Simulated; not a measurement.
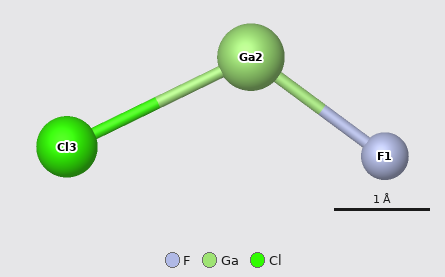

**Figure 1.** The structure as given in the input (ball-and-stick view, seen on its broad side; atoms are numbered from 1 in the order of the input). Sticks mark near contacts. Bond lengths as drawn: Cl–Ga 2.16 Å and F–Ga 1.76 Å.

# Geometry relaxation of GaClF

System: GaClF, multiplicity 2.
Method: MP2/6-31G*, UHF.

The geometry comes from this level: PBE0-D4/def2-TZVP. Figures and captions count atoms from 1; the log counts them from 0 in places.

## The input
```yaml
crystal:
  periodic: [false, false, false]
  atoms:
    - {symbol: F, position_ang: [-1.421100, 0.295900, -0.754800]}
    - {symbol: Ga, position_ang: [0.066400, 0.649600, 0.112200]}
    - {symbol: Cl, position_ang: [1.343900, -1.010300, 0.629300]}
basis:
  gaussian: {orbitals: "6-31G*"}
magnetization: {spin_polarized: true, initial_magnetization: 1}
correlation: {method: mp2}
relax: {f_tol: 0.002}
output: {orbitals: {seedname: orbitals}}
```

Run on 1 thread of AMD EPYC (Zen 5), 176 GiB of memory available, shared host.

Command:
```bash
dft run job.yaml --threads 1 --pin off --max-ram 3480MiB --events-out events.jsonl --progress --plain --runs-dir runs
```

## Log
```
The last accepted step is kept in runs//last_step.txt (removed where the run ends without a failure and the disk answers)
Functional definition: HF
  name "HF"
  exchange = exact_x
  correlation = 0
these checks for a lower state are left out or cut short: cluster_reference
673 factors; integrals over basis functions are off by at most 2.9e-4 eV
mean field evaluation 1: about -67535.3071 eV, gradient 2.2e1 eV
mean field evaluation 2: about -67535.3413 eV, gradient 2.2e1 eV
mean field evaluation 4: about -67537.6557 eV, gradient 2.1e0 eV
mean field evaluation 8: about -67537.7536 eV, gradient 2.3e-1 eV
mean field evaluation 16: about -67537.7548 eV, gradient 8.3e-6 eV
mean field -67537.75479463 eV, -2481.9667099682 hartree, gradient 8.3e-6 eV, S^2 0.756143; 0 other end points of the search recorded, 0 dependent functions left out
15 core orbitals not correlated: weight in the atoms' cores, before any rotation towards them, 1.000 or more for the frozen orbitals, at most 0.000 for the correlated occupied ones
reference -67537.75479463 eV, -2481.9667099682 hartree; 14, 13 occupied and 40, 41 virtual orbitals, 673 factors
second order -14.45876757 eV of doubles, -0.00000000 eV of singles
the calculation of the forces begins
relax step   1: F+E_penalty+E_count = -67552.21356219 eV  Δ(F+E_penalty+E_count) = +0.000e0 eV  max|allowed force component| = 1.475e-1 eV/Å  Δτ_max = 0.0000 Å  (45 SCF iters, accepted)
these checks for a lower state are left out or cut short: starts, cluster_reference, orbital_swaps, neighbouring_geometries, increment
673 factors; integrals over basis functions are off by at most 2.9e-4 eV
mean field -67537.75712835 eV, -2481.9667957310 hartree, gradient 2.0e-6 eV, S^2 0.756076; 0 other end points of the search recorded, 0 dependent functions left out
15 core orbitals not correlated: weight in the atoms' cores, before any rotation towards them, 1.000 or more for the frozen orbitals, at most 0.000 for the correlated occupied ones
reference -67537.75712835 eV, -2481.9667957310 hartree; 14, 13 occupied and 40, 41 virtual orbitals, 673 factors
second order -14.45690826 eV of doubles, -0.00000000 eV of singles
the calculation of the forces begins
relax step   2: F+E_penalty+E_count = -67552.21403661 eV  Δ(F+E_penalty+E_count) = -4.744e-4 eV  max|allowed force component| = 6.915e-2 eV/Å  Δτ_max = 0.0041 Å  (36 SCF iters, accepted)
these checks for a lower state are left out or cut short: starts, cluster_reference, orbital_swaps, neighbouring_geometries, increment
673 factors; integrals over basis functions are off by at most 2.9e-4 eV
mean field evaluation 32: about -67537.7587 eV, gradient 1.5e-6 eV
mean field -67537.75874977 eV, -2481.9668553171 hartree, gradient 1.4e-6 eV, S^2 0.756044; 0 other end points of the search recorded, 0 dependent functions left out
15 core orbitals not correlated: weight in the atoms' cores, before any rotation towards them, 1.000 or more for the frozen orbitals, at most 0.000 for the correlated occupied ones
reference -67537.75874977 eV, -2481.9668553171 hartree; 14, 13 occupied and 40, 41 virtual orbitals, 673 factors
second order -14.45541501 eV of doubles, -0.00000000 eV of singles
the calculation of the forces begins
relax step   3: F+E_penalty+E_count = -67552.21416478 eV  Δ(F+E_penalty+E_count) = -1.282e-4 eV  max|allowed force component| = 3.434e-3 eV/Å  Δτ_max = 0.0017 Å  (35 SCF iters, accepted)
these checks for a lower state are left out or cut short: starts, cluster_reference, orbital_swaps, neighbouring_geometries, increment
673 factors; integrals over basis functions are off by at most 2.9e-4 eV
mean field -67537.75883438 eV, -2481.9668584264 hartree, gradient 2.0e-6 eV, S^2 0.756047; 0 other end points of the search recorded, 0 dependent functions left out
15 core orbitals not correlated: weight in the atoms' cores, before any rotation towards them, 1.000 or more for the frozen orbitals, at most 0.000 for the correlated occupied ones
reference -67537.75883438 eV, -2481.9668584264 hartree; 14, 13 occupied and 40, 41 virtual orbitals, 673 factors
second order -14.45533104 eV of doubles, -0.00000000 eV of singles
the calculation of the forces begins
relax step   4: F+E_penalty+E_count = -67552.21416543 eV  Δ(F+E_penalty+E_count) = -6.427e-7 eV  max|allowed force component| = 4.770e-4 eV/Å  Δτ_max = 0.0002 Å  (31 SCF iters, accepted)
these checks for a lower state are left out or cut short: cluster_reference
673 factors; integrals over basis functions are off by at most 2.9e-4 eV
mean field -67537.75883438 eV, -2481.9668584264 hartree, gradient 2.0e-6 eV, S^2 0.756047; 1 other end points of the search recorded, 0 dependent functions left out
15 core orbitals not correlated: weight in the atoms' cores, before any rotation towards them, 1.000 or more for the frozen orbitals, at most 0.000 for the correlated occupied ones
reference -67537.75883438 eV, -2481.9668584264 hartree; 14, 13 occupied and 40, 41 virtual orbitals, 673 factors
second order -14.45533104 eV of doubles, -0.00000000 eV of singles
the calculation of the forces begins
mean field evaluation 64: about -67537.7126 eV, gradient 2.8e-1 eV
```

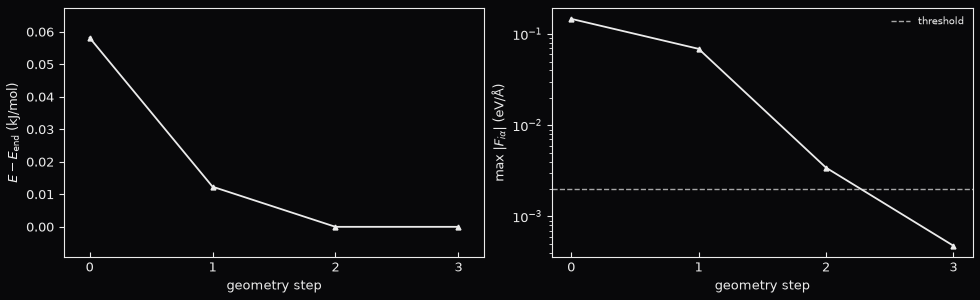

**Figure 2.** Progress of the relaxation, step by step (the first geometry is step 0 here and step 1 in the log). The energy falls by 0.06 kJ/mol in 3 geometry steps. Largest force component: 0.15 eV/Å at the start, 0.00048 eV/Å at the end. The atom that moves furthest after the best rigid fit is F1 (0.005 Å). By element the largest moves are F 0.005 Å, Cl 0.004 Å, Ga 0.002 Å. Among the contacts that change: F1–Ga2 1.758 → 1.751 Å. (Atoms are counted from 1 in the order of the input.)

```
Total energy: -67552.21416543 eV, -2482.4980820441 hartree
Atom 0 at    -1.416414     0.294472    -0.752363 Å, force     0.000042     0.000072     0.000032 eV/Å
Atom 1 at     0.064889     0.649862     0.111392 Å, force    -0.000464     0.000405    -0.000211 eV/Å
Atom 2 at     1.340725    -1.009135     0.627672 Å, force     0.000422    -0.000477     0.000179 eV/Å
Dipole moment:     0.113546     0.399196     0.109302 e Å
Checks for a lower state left out: cluster_reference
```

## Trajectory as extended XYZ (Å, eV, eV/Å), 4 frames, from step=1 to step=4
```
3
Properties=species:S:1:pos:R:3:forces:R:3 step=1 energy=-67552.21356
F    -1.4211    0.2959   -0.7548    0.1475   0.0310   0.0855
Ga    0.0664    0.6496    0.1122   -0.1266  -0.0533  -0.0765
Cl    1.3439   -1.0103    0.6293   -0.0209   0.0224  -0.0090
3
Properties=species:S:1:pos:R:3:forces:R:3 step=2 energy=-67552.21404
F    -1.4178    0.2941   -0.7532    0.0692   0.0181   0.0405
Ga    0.0660    0.6506    0.1121   -0.0669  -0.0229  -0.0398
Cl    1.3410   -1.0095    0.6278   -0.0023   0.0047  -0.0007
3
Properties=species:S:1:pos:R:3:forces:R:3 step=3 energy=-67552.21416
F    -1.4164    0.2945   -0.7524    0.0007   0.0000   0.0004
Ga    0.0649    0.6497    0.1114   -0.0031   0.0034  -0.0013
Cl    1.3407   -1.0090    0.6277    0.0024  -0.0034   0.0009
3
Properties=species:S:1:pos:R:3:forces:R:3 step=4 energy=-67552.21416
F    -1.4164    0.2945   -0.7524    0.0000   0.0001   0.0000
Ga    0.0649    0.6499    0.1114   -0.0005   0.0004  -0.0002
Cl    1.3407   -1.0091    0.6277    0.0004  -0.0005   0.0002
```

## Results in brief

- outcome: converged
- total energy: −2482.498082 hartree
- SCF energy: −2481.966858 hartree
- MP2 energy: −2482.498082 hartree
- correlation energy: −0.531224 hartree
- basis functions: 69
- largest force: 0.001 eV/Å
- ⟨S²⟩: 0.756
- SCF solution under orbital rotations: stable
- HOMO of the SCF reference (either spin): −10.17 eV
- LUMO of the SCF reference (either spin): −0.49 eV
- wall time: 8.4 s
- peak memory: 0.18 GiB
